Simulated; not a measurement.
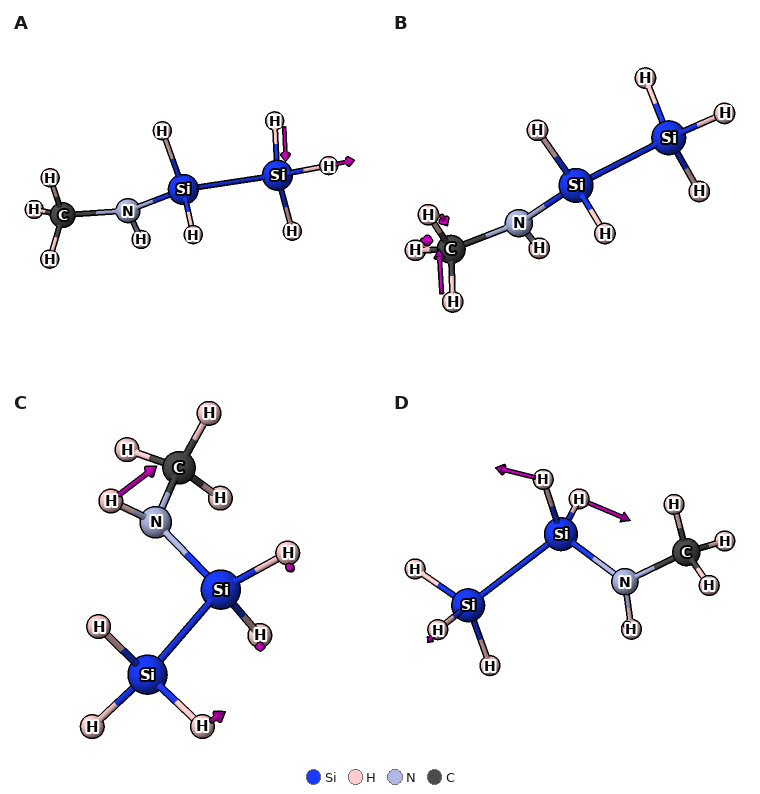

4 normal modes of one molecule or complex, as arrows. Harmonic vibrations computed with RKS PBE0-D4/def2-TZVP at a stationary point of the same level.

Question: Match the panels to the wavenumbers 447 cm⁻¹, 712 cm⁻¹, 2225 cm⁻¹, 3003 cm⁻¹.

Answer: A: 2225 cm⁻¹, out-of-phase stretching of 2 Si–H bonds
B: 3003 cm⁻¹, C–H stretching
C: 447 cm⁻¹
D: 712 cm⁻¹, H–Si–N bending

Run time: the PBE0-D4/def2-TZVP vibrational analysis behind this (13 atoms in its input) took 89 s on 8 threads of Arm Neoverse V1. The host was shared with other jobs. The program was a development build.
